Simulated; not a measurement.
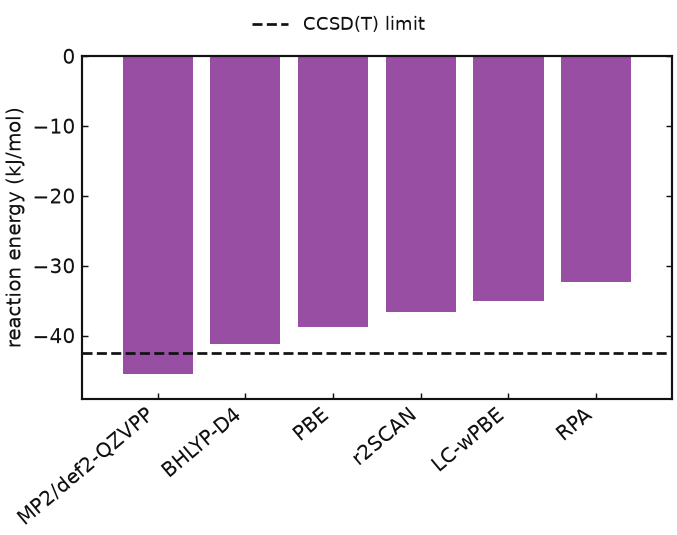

Electronic reaction energy of CH₇NOSi (N[SiH2]CO) + SbH₃ ([SbH3]) → SiSbNH₆ (N[SiH2][SbH2]) + CH₄O (CO) (SMILES in brackets) at several levels (functionals in def2-TZVPP unless a basis is named), isolated molecules at PBE0-D4 triple-zeta geometries, minima by their frequencies, no zero-point or thermal terms. The line is frozen-core CCSD(T) at the basis limit (MP2 extrapolated from triple and quadruple zeta, plus CCSD(T) less MP2 in a smaller set). RPA holds a correlation term that converges slowly with the basis, so part of the distance to the limit is basis error. No dispersion term is added to PBE, r2SCAN and LC-wPBE. The distance of MP2/def2-QZVPP to the limit includes basis error. Core potentials past Kr. The limit lies 7.6 kJ/mol from CCSD(T)/def2-TZVPP, so the line itself is uncertain by a part of that.

### Which level comes closest to the line (CCSD(T) limit), and which misses most?

Closest BHLYP-D4 (−41.3 kJ/mol), against −42.5 kJ/mol; farthest RPA (−32.3 kJ/mol).

### What do zero-point energy and temperature add?

Zero-point change 8.1 kJ/mol; at 298.15 K and 1 bar the CCSD(T) limit plus thermal terms gives an enthalpy of reaction of −32.7 and a free energy of −41.3 kJ/mol (harmonic PBE0-D4 modes, ideal gas).

Caveats: outer-core shells are correlated without core-valence functions, which makes the correlated values less sure; spin-orbit coupling is left out, and with Sb it can shift these values; one conformer of each flexible molecule.
